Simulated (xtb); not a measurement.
# CH5AlO2Si (SMILES O[SiH2][Al]1[CH2][O]1) at GFN0-xTB

We compute energy and gradient of CH5AlO2Si. 

The results are computed with xtb 6.7.1.

4 further runs of the same task are left out: 4 set aside as unsound or not needed.

### Step 1. The molecule

CH5AlO2Si has 10 atoms, charge 0, and is taken as a singlet. SMILES: `O[SiH2][Al]1[CH2][O]1`. The shape was relaxed beforehand at GFN2-xTB. This is one conformer, not always the lowest.

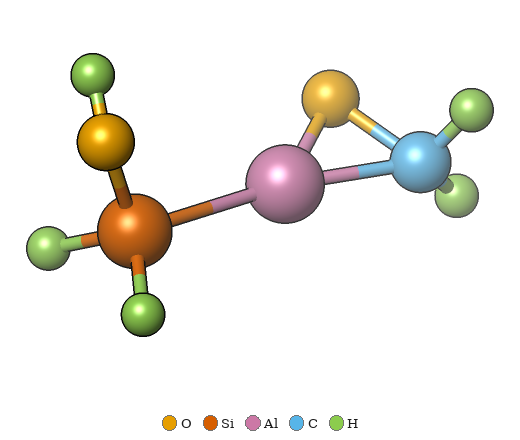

The structure, seen from a chosen angle (oxygen amber, silicon orange, aluminium pink, carbon blue, hydrogen green).

### Step 2. Energy and forces at GFN0-xTB

Contents of struc.xyz:

```xyz
10
CH5AlO2Si
O     -2.07431400    -1.54270200     0.53121900
Si    -0.50023900    -1.76825000     0.14297200
Al     0.54806300     0.39933400    -0.17540000
C      1.42254300     2.07315700     0.09982200
O      0.49331600     1.76901400    -1.12909200
H     -2.68766000    -1.07963800    -0.03115100
H     -0.07810900    -2.54759900     1.31546600
H     -0.43043300    -2.62333100    -1.07047400
H      2.40060200     2.33982700    -0.29911800
H      0.98943100     2.92908800     0.61865400
```

Launch:

```bash
xtb struc.xyz --gfn 0 --grad --parallel 1 | tee struc.out
```

What it wrote:

```text
* xtb version 6.7.1
[...]
          :  # basis functions                  42          :
[...]
          :  # electrons                        28          :
[...]
 Zeroth order Hamiltonian       ...        0 min,  0.000 sec ( 12.517%)
[...]
         ::                     SUMMARY                     ::
         :::::::::::::::::::::::::::::::::::::::::::::::::::::
         :: total energy             -14.436103299341 Eh    ::
         :: gradient norm              0.063813892712 Eh/a0 ::
         :: HOMO-LUMO gap              3.109588848018 eV    ::
         ::.................................................::
         :: H0 energy                -14.417139537256 Eh    ::
         :: repulsion energy           0.121653861460 Eh    ::
         :: electrostat energy        -0.129156992539 Eh    ::
         :: -> Gsolv                   0.000000000000 Eh    ::
         ::    -> Gsasa                0.000000000000 Eh    ::
         ::    -> Gshift               0.000000000000 Eh    ::
         :: dispersion energy         -0.002089160718 Eh    ::
         :: short-range corr.         -0.009371470289 Eh    ::
         :: add. restraining           0.000000000000 Eh    ::
         :: total charge               0.000000000000 e     ::
         :::::::::::::::::::::::::::::::::::::::::::::::::::::
[...]
        14        2.0000           -0.3918958             -10.6640 (HOMO)
        15                         -0.2776205              -7.5544 (LUMO)
[...]
     #   Z          covCN         q      C6AA      α(0)
     1   8 O        1.576    -0.734    28.462     7.213
     2  14 Si       3.497     0.537   139.024    22.027
     3  13 Al       2.476     0.302   142.787    23.514
     4   6 C        3.497    -0.172    28.372     7.963
     5   8 O        1.539    -0.380    20.396     6.104
     6   1 H        0.808     0.348     0.592     1.209
     7   1 H        0.917    -0.060     4.337     3.257
     8   1 H        0.911    -0.082     4.972     3.488
     9   1 H        0.925     0.118     1.626     1.994
    10   1 H        0.924     0.123     1.593     1.974
[...]
     #   Z sym  total        # sym  WBO       # sym  WBO       # sym  WBO
 ---------------------------------------------------------------------------
     1   8 O    2.262 --     2 Si   1.239     6 H    0.964
     2  14 Si   3.928 --     1 O    1.239     3 Al   0.902     7 H    0.836
                             8 H    0.825
     3  13 Al   2.603 --     2 Si   0.902     5 O    0.803     4 C    0.706
     4   6 C    3.646 --     9 H    0.963    10 H    0.962     5 O    0.936
                             3 Al   0.706
     5   8 O    1.836 --     4 C    0.936     3 Al   0.803
     6   1 H    0.979 --     1 O    0.964
     7   1 H    0.918 --     2 Si   0.836
     8   1 H    0.919 --     2 Si   0.825
     9   1 H    1.006 --     4 C    0.963
    10   1 H    1.006 --     4 C    0.962
 ---------------------------------------------------------------------------
[...]
          | TOTAL ENERGY              -14.436103299341 Eh   |
          | GRADIENT NORM               0.063813892712 Eh/α |
          | HOMO-LUMO GAP               3.109588848018 eV   |
           -------------------------------------------------
[...]
```

Standard error:

```text
normal termination of xtb
```

Wall time 0.021 s (1 thread of AMD EPYC 9R45 (Zen 5), shared host).

### Step 3. Outcome

Level: GFN0-xTB.

| quantity | value |
| --- | --- |
| total energy | -14.43610 Eh |
| dipole moment | 5.60 D |
| HOMO energy | -10.66 eV |
| LUMO energy | -7.55 eV |
| HOMO–LUMO gap | 3.11 eV |
| dispersion energy | -5.49 kJ/mol |
| largest force on an atom | 1.998 eV/Å |
| mean polarisability (D4 model) | 78.7 bohr³ |

In words: The largest force is 2.00 eV/Å: the shape isn't a stationary point for this species at this level.
